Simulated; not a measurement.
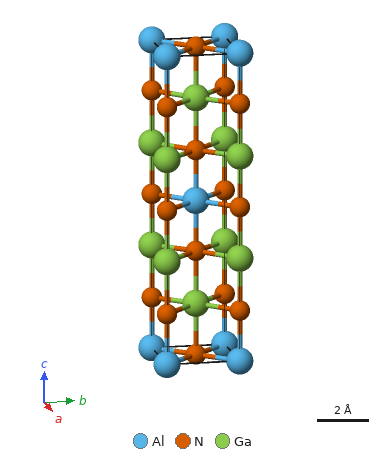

An orthographic ball-and-stick view of the structure, slightly off an axis. The edges of the conventional unit cell are marked.

AlGa2N3, space group I4/mmm (No. 139), a = 2.941 Å, b = 2.941 Å, c = 12.506 Å, α = 90.00°, β = 90.00°, γ = 90.00°. The model was built from a structure type filled with these elements by a generator (whether the compound takes this form wasn't checked). Earlier steps of the study, as a rule a relaxation of our own, may have changed the cell and positions, so they can lie some per cent off the listed ones. It went into a calculation with the program.

This one geometry was computed with an electronic-structure code (DFT, plane waves, PAW) at five levels of theory: PBE, PBE with spin-orbit coupling, HSE06, PBE0 and r2SCAN. It was relaxed beforehand with r2SCAN.

**Which level gives the highest pressure at this volume, and what does that say about its equilibrium volume?**

Highest: PBE (7.7 GPa) and PBE with spin-orbit coupling (7.7 GPa), which points to the largest equilibrium volume. Lowest, with the smallest volume: HSE06 (-1.5 GPa) and PBE0 (-1.6 GPa). Levels within 0.5 GPa of each other can't be told apart.

**How does the band gap change with the level of theory?**

PBE with spin-orbit coupling: a gap of 1.39 eV, indirect; PBE: a gap of 1.40 eV, indirect; r2SCAN: a gap of 1.95 eV, indirect; HSE06: a gap of 2.67 eV, indirect; PBE0: a gap of 3.38 eV, indirect.

**Collect the results in a table.**

| level | cutoff (eV) | k-mesh of the run's cell | gap (eV) | pressure (GPa) |
| --- | --- | --- | --- | --- |
| PBE | 420 | 12×12×12 | 1.40 | 7.7 |
| PBE with spin-orbit coupling | 420 | 12×12×12 | 1.39 | 7.7 |
| HSE06 | 420 | 8×8×8 | 2.67 | -1.5 |
| PBE0 | 420 | 8×8×8 | 3.38 | -1.6 |
| r2SCAN | 500 | 12×12×12 | 1.95 | 0.0 |

Gaps are taken on the k-mesh, the band path or extra points of each run.

Timing: 5 timed runs behind this (inputs of 6 atoms) took 6.7 s to 2.9 min of wall time each (median 42 s), on 2 threads of AMD EPYC 7R13 (Zen 3), plus one NVIDIA H100 GPU for 3 of the runs. Of these: PBE band structure, 6.7 s on 2 threads; r2SCAN single point, 11 s on 2 threads; PBE0 single point, 2.2 min on one NVIDIA H100 GPU, with 2 threads; HSE06 single point, 2.9 min on one NVIDIA H100 GPU, with 2 threads. This isn't a like-for-like benchmark. The hosts were shared, so the times are rough. The program was a development build.
